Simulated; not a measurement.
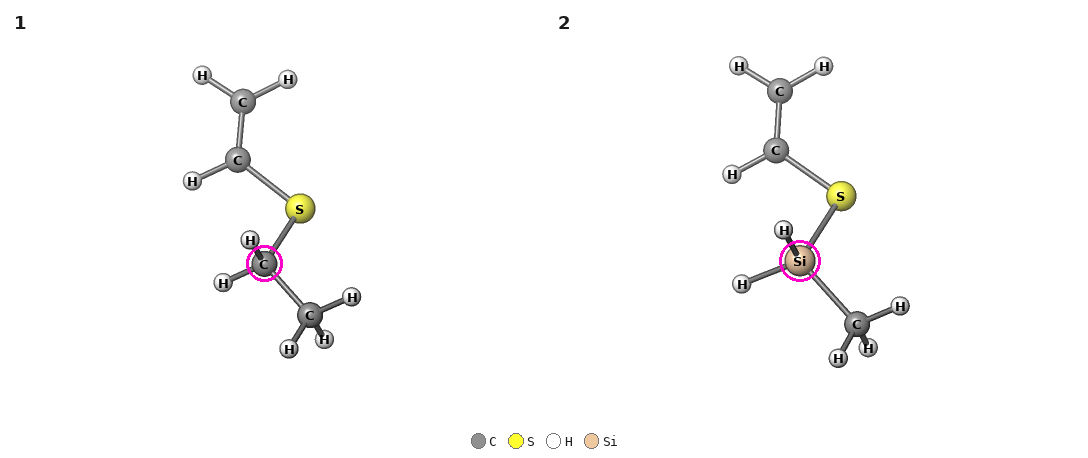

2 molecules with one skeleton, seen from the same side and at one scale; the atom that differs is circled. Each species is neutral and a spin singlet. Computed geometries: PBE0-D4/def2-TZVP optimisations, one conformation each. Properties computed with an electronic-structure code.

One atom differs, called X below: C in panel 1, Si in panel 2. Their formulas are C4H8S (`C=CSCC`), C3H8SSi (`C=CS[SiH2]C`).

> In which is the length of X–C larger (PBE0-D4/def2-TZVP)?

In panel 2 (X = Si).

> In which is the HOMO–LUMO gap larger (PBE-D4/def2-TZVPP)?

In panel 2 (X = Si).

Give the values. With PBE0-D4/def2-TZVP: length of X–C (Å), mean length of X–H (Å), length of X–S (Å), angle S–X–C (°). With PBE-D4/def2-TZVPP: dipole moment (D), HOMO energy (Kohn–Sham orbital) (eV), HOMO–LUMO gap (eV).

| quantity | 1 (C) | 2 (Si) | 2 − 1 |
| --- | --- | --- | --- |
| length of X–C (Å) | 1.515 | 1.863 | +0.348 |
| mean length of X–H (Å) | 1.092 | 1.489 | +0.397 |
| length of X–S (Å) | 1.810 | 2.141 | +0.331 |
| angle S–X–C (°) | 109.5 | 107.4 | −2.1 |
| dipole moment (D) | 1.64 | 1.04 | −0.60 |
| HOMO energy (Kohn–Sham orbital) (eV) | −5.03 | −5.49 | −0.46 |
| HOMO–LUMO gap (eV) | 4.10 | 4.33 | +0.23 |

Wall-clock times with 13 atoms in the input: PBE-D4/def2-TZVPP single point (2 runs), 2.7 to 3.1 s each; PBE0-D4/def2-TZVP relaxation (2 runs), 64 to 75 s each. They ran on 4 threads of AMD EPYC 7R13 or Arm Neoverse V2. The times give a sense of scale, and aren't a controlled comparison. The hosts were shared with other jobs. The program was a development build.
